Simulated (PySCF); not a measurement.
C₂H₇B, SMILES `CBC`.

Computed with PySCF, PBE0/def2-TZVP, geometry: GFN2-xTB. No frequency check shows the geometry to be a minimum.

Geometry (Å), atoms numbered from 1:

```
C1      -1.3587    0.1908   -0.0000
B2       0.0000   -0.6053   -0.0004
C3       1.3587    0.1908    0.0002
H4      -1.4224    0.8479   -0.8669
H5      -1.4226    0.8479    0.8669
H6      -2.2454   -0.4378    0.0005
H7      -0.0002   -1.7789    0.0009
H8       1.4226    0.8479   -0.8667
H9       2.2454   -0.4379   -0.0004
H10      1.4225    0.8479    0.8671
```

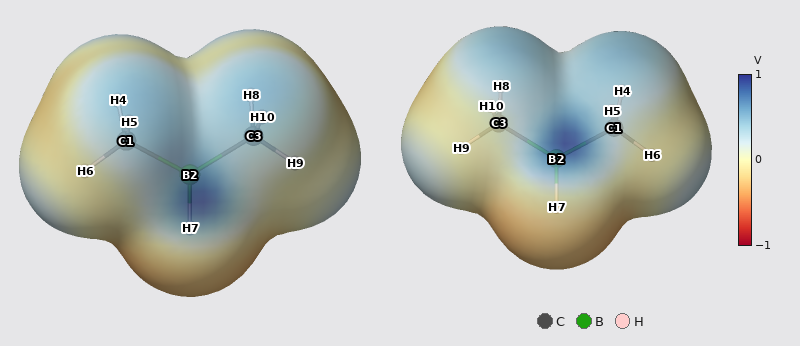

Electrostatic potential on the surface of electron density 0.001 a.u. (back view left, front view right).

> Where are the extremes of the potential on the surface?

Highest: 0.92 V, over B2, off the plane of its three bonds (1.8 Å), and at like points elsewhere. Further maxima include 0.50 V, 1.4 Å from H10, and at like points elsewhere. Lowest: −0.35 V, 1.5 Å from H7, and at like points elsewhere. Further minima include −0.20 V, near H6 (1.72 Å) and H4 (1.92 Å), over C1 (2.0 Å), and at like points elsewhere; −0.02 V, near H8 (1.85 Å), H10 (1.92 Å), H4 (1.94 Å) and H5 (2.01 Å). The surface is sampled at points, so like sites can differ by a few per cent and only the strongest of them is named.

Run time: the PySCF run behind this (10 atoms in its input) took 15 s on one thread of Arm Neoverse N1. The host was shared with other jobs, which can slow a run.
